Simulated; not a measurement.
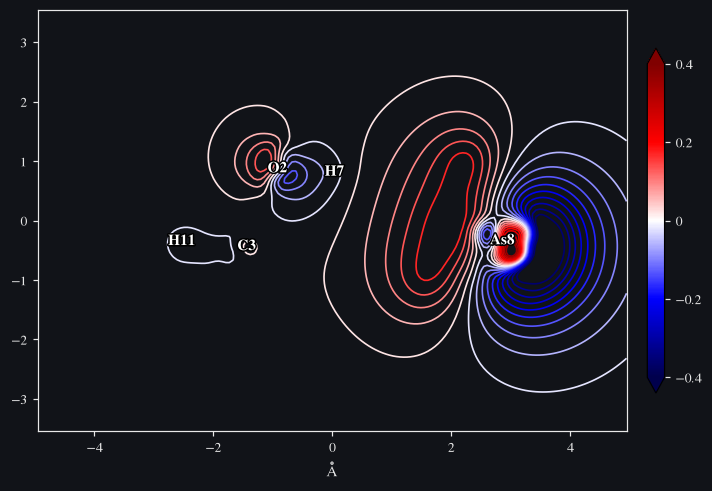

AsH5Si···CH4O. The HOMO on the plane of atoms C3, O2 and H7 (values in Å⁻³ᐟ²; the overall sign is arbitrary).

The product side of a reaction path; geometry: PBE0-D4/def2-TZVP; a saddle point, not a minimum.

Computed with RKS PBE0-D4/def2-TZVPP.

```xyz
13

Si   -0.3135    0.9067    1.9261
O     1.3723   -0.5959   -1.3163
C     0.4568   -1.6641   -1.3369
H     0.2766    1.9454    2.8082
H    -1.4079    0.2128    2.6520
H     0.7332   -0.0762    1.5486
H     0.9111    0.1893   -1.0090
As   -1.2843    2.0104    0.0666
H     0.0487   -1.8839   -0.3416
H    -0.3786   -1.4859   -2.0257
H     0.9981   -2.5455   -1.6820
H     0.0670    2.2773   -0.5873
H    -1.4795    0.7096   -0.7028
```

**What is the character of this orbital?**

Its weight (Hirshfeld) is mainly on As8 (about 65 %) and Si1 (about 15 %). Its energy is −7.79 eV.

The PBE0-D4/def2-TZVPP run behind this (13 atoms in its input) took 2.2 s of wall time on 8 threads of Arm Neoverse V2. Launch command: `dft run in.yaml --threads 8 --pin off --events-out ev --progress --plain --max-ram 19148MiB`. The host was shared with other jobs. The program was a development build.
